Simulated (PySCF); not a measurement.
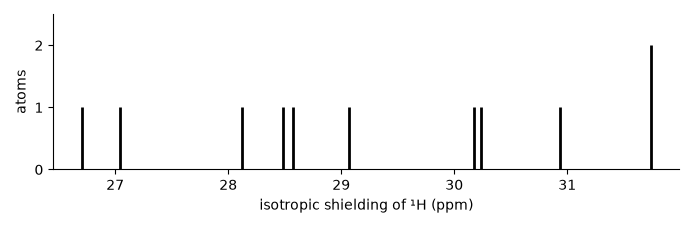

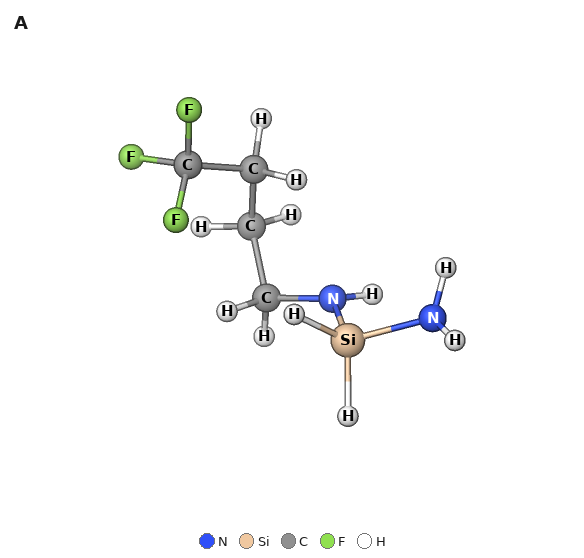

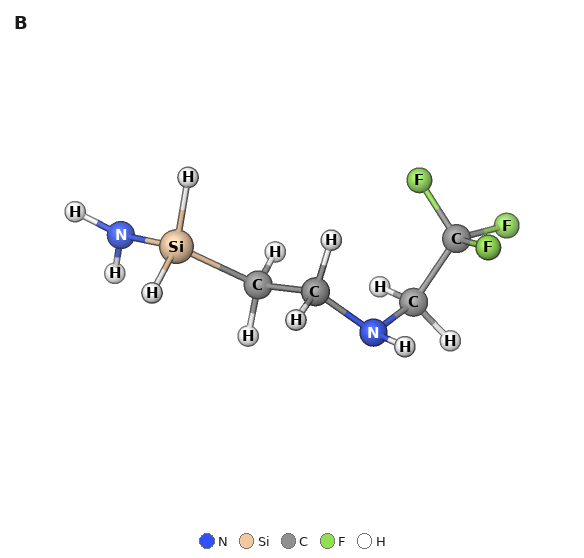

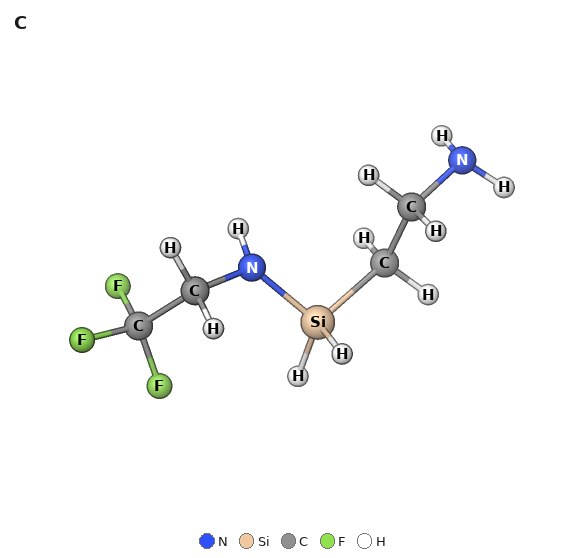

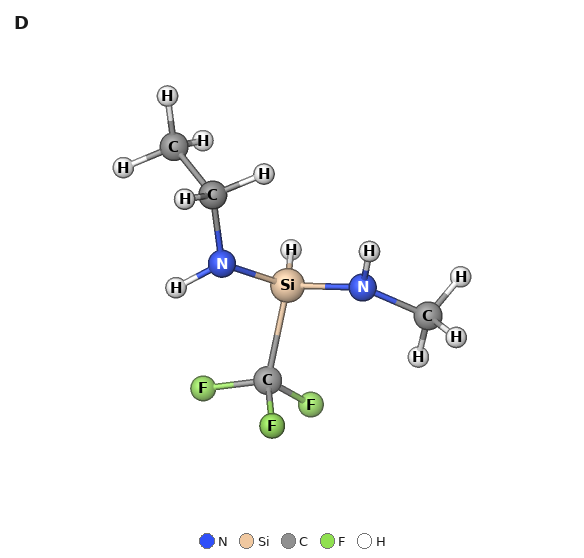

The sticks are computed shieldings of one of the molecules, for one fixed geometry (GFN2-xTB) with near-equal lines merged to their mean. Low shielding means a high chemical shift. Method: GIAO PBE0/pcSseg-1 NMR shielding, non-relativistic, gas phase (PySCF 2.14.0).

Match the spectrum to a structure.

Answer. B, `N[SiH2]CCNCC(F)(F)F`. Its 11 H atoms give lines at 26.70, 27.04, 28.12, 28.48, 28.57, 29.07, 30.17, 30.24, 30.93, 31.74 (2 atoms) ppm.

The geometry is semi-empirical. Around Si such bond lengths and angles can be off by a tenth of an ångström or more and by several degrees, and values that hang on the shape move with them.

Run times: 4 timed runs behind this (PBE0/pcSseg-1 NMR shielding; inputs of 21 atoms) took 49 to 58 s of wall time each, on one thread of Arm Neoverse V2. The hosts were shared with other jobs, which can slow a run.
